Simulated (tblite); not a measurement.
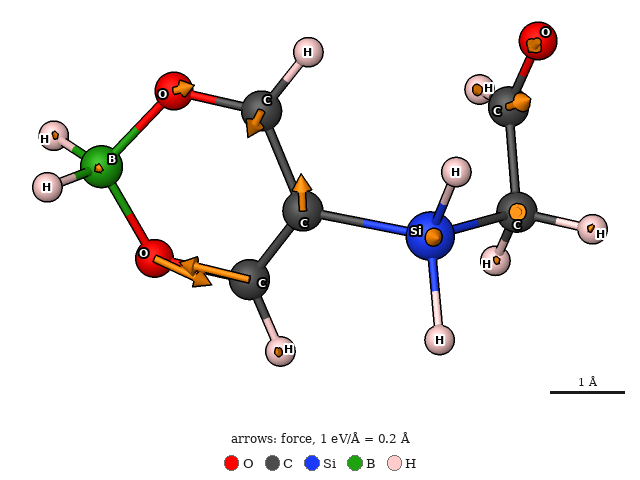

Starting geometry of C$_{5}$H$_{9}$BO$_{3}$Si with the computed forces as orange arrows. Style: ball-and-stick. Shown at a tilt.

Computed with tblite, GFN2-xTB geometry optimisation, gas phase. 

Q: Is this structure relaxed? If not, where do the atoms go?

A: It isn't relaxed: the largest force vector, on a C atom, is 5.19 eV/Å. The final displacements have little in common with the starting forces (cosine between the two patterns 0.10). After 136 geometry steps the energy has fallen by 18.2 kcal/mol. An H atom moves most after the best rigid fit: 0.68 Å. Largest moves by element: H 0.68 Å, O 0.43 Å, C 0.34 Å, B 0.15 Å, Si 0.15 Å. Some distances before and after: C–O 1.397 → 1.257 Å, C–C 1.477 → 1.401 Å, C–Si 1.873 → 1.928 Å, C–C 1.344 → 1.397 Å. Among the angles between lasting bonds that change: H–B–H 108.8° → 116.0°, C–C–H 120.3° → 113.9°, O–C–C 119.5° → 125.5°. Among other motions, torsion angles change about B–O by about 30°, B–O by about 25°, C–C by about 20°.

The GFN2-xTB geometry optimisation behind this (19 atoms in its input) took 3.1 s of wall time on one thread of Intel Xeon at 2.7 GHz, with a peak memory of 0.18 GiB. The host was shared with other jobs, which can slow a run.
